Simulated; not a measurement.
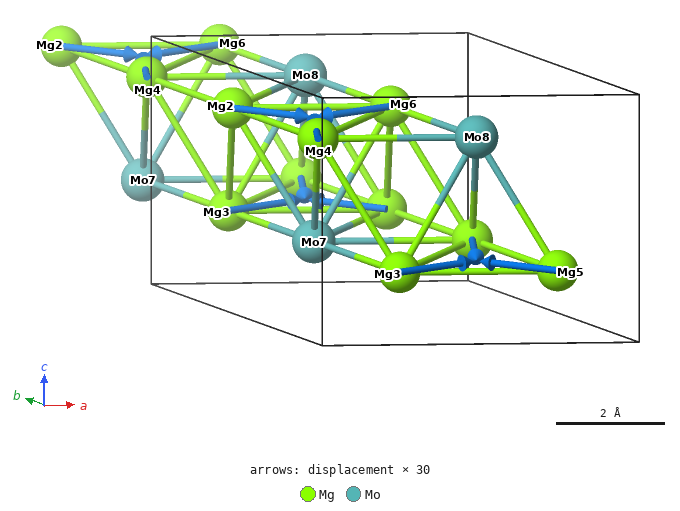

This is a relaxation of solid Mg3Mo (built on the Ni3Sn (D0_19)_194 type) (coarse preliminary run). The starting structure is drawn; blue arrows show the displacements (the part carried along by the change of the cell is left out), magnified 30 times.

The picture is a ball-and-stick view of the cell of the calculation, repeated 1 × 2 × 1 with one cell outlined, seen from a free direction.

Case: Ni3Sn (D0_19) type (P6_3/mmc, No. 194).

Theory: DFT PBE, scalar-relativistic, plane waves, PAW. (plane-wave cutoff 420 eV; k-point mesh 3 × 3 × 4; occupations gaussian; smearing width 0.1 eV; no spin polarisation; cell and atoms relaxed; force threshold 0.04 eV/Å; at most 70 steps)

> What did the optimiser do to the structure, and how much energy did it gain?

The largest moves relative to the cell, 0.055 Å, are those of Mg atoms. Mo stays in place. The volume changes by +4.6 %, with a = b 5.909 → 5.914 Å (+0.1 %), c 4.743 → 4.951 Å (+4.4 %). Among the contacts that change: Mg–Mg 2.923 → 3.041 Å, Mg–Mg 2.960 → 3.058 Å, Mg–Mg 2.948 → 2.856 Å, Mg–Mo 2.919 → 2.974 Å. The space group stays P6_3/mmc (No. 194). Over 2 accepted moves (3 points after the start) the energy falls by 32.7 meV per atom. The largest force component goes from 0.63 to 0.019 eV/Å. The pressure goes from 3.36 to 0.12 GPa. The SCF was repeated once at an unchanged geometry on a basis and grid sized afresh for the cell, which shifted the energy by 0.1 meV per atom at most.

The PBE cell relaxation behind this (8 atoms in its input) took 15 s (wall time) on one thread of Intel Xeon Platinum 8488C (Sapphire Rapids), with a peak memory of 0.44 GiB. The command was `dft run input.yaml --threads 1 --pin off --max-ram 2560MiB --backend cpu --events-out ev --progress --plain --runs-dir out`. The host was shared with other jobs. The program was a development build.
